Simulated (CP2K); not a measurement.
Consider 3-carboxythiophene at its PBE geometry (Å).

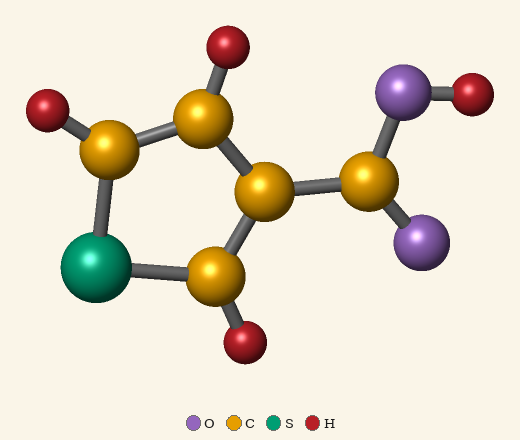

The molecule (oxygen purple, carbon orange, sulfur teal, hydrogen red).

```xyz
12

O    -2.1832   -1.3678    0.4385
C    -1.5534   -0.3828    0.0803
O    -2.1901    0.7389   -0.3850
C    -0.0877   -0.2339    0.0841
C     0.6355    0.9326   -0.3174
C     1.9926    0.7684   -0.2008
S     2.3877   -0.8005    0.3950
C     0.7489   -1.2568    0.4979
H    -3.1437    0.5202   -0.3376
H     0.1608    1.8429   -0.6733
H     2.7809    1.4785   -0.4305
H     0.4518   -2.2398    0.8487
```

Method: CP2K XAS_TDP, all-electron GAPW, PBEh(45%), aug-cc-pVDZ, TDA, ZORA, spin–orbit coupling.

**Question.** Predict the bright core excitations at the S L₂,₃ edge.

Leading lines: S7 164.70 eV. The leading line of an atom is its first one with 35 % of the strongest within 2.5 eV of its lowest line over the strength cut. 

The first six lines of each atom computed with a strength over 0.0003:

| atom | energy (eV) | states | strength, one atom |
| --- | --- | --- | --- |
| S7 (bonded to 2 C) | 164.13 | 1 | 0.0003 |
|  | 164.70 | 1 | 0.0023 |
|  | 164.97 | 1 | 0.0018 |
|  | 165.35 | 1 | 0.0004 |
|  | 165.77 | 2 | 0.0017 |
|  | 166.10 | 1 | 0.0041 |

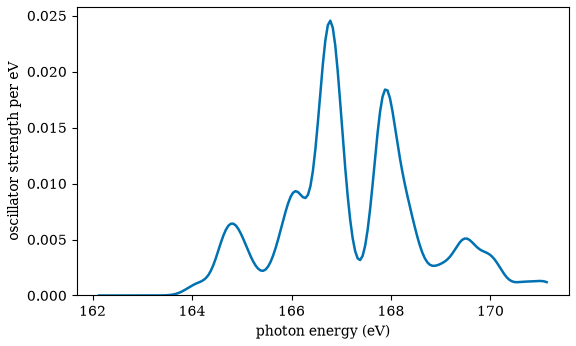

All atoms added, broadened by 0.5 eV.

Lines are vertical, at one geometry, with no vibrational structure. Without a correction of the core level, line positions, and the gaps between valence and Rydberg lines, follow the share of exact exchange. Rydberg lines, and the discretised continuum above threshold, depend on the basis and the box.

The run (CP2K, core-level spectrum, PBEh(45%), all-electron, C5H4O2S, 12 atoms, basis aug-cc-pVDZ) took 2.2 min on 2 threads of Arm Neoverse V1, shared host.

[Banner, clock and machine lines of the logs are left out without a mark of their own.]

[Logs are printed without paths, hosts, clocks, repeated set-up lines and the standing remarks that a program may print on its own settings, such as how far it seeks lower states.]

[Hosts, paths, dates, database ids (printed as entryN), source tags and the programs' standing remarks are cut or masked in the printed files.]
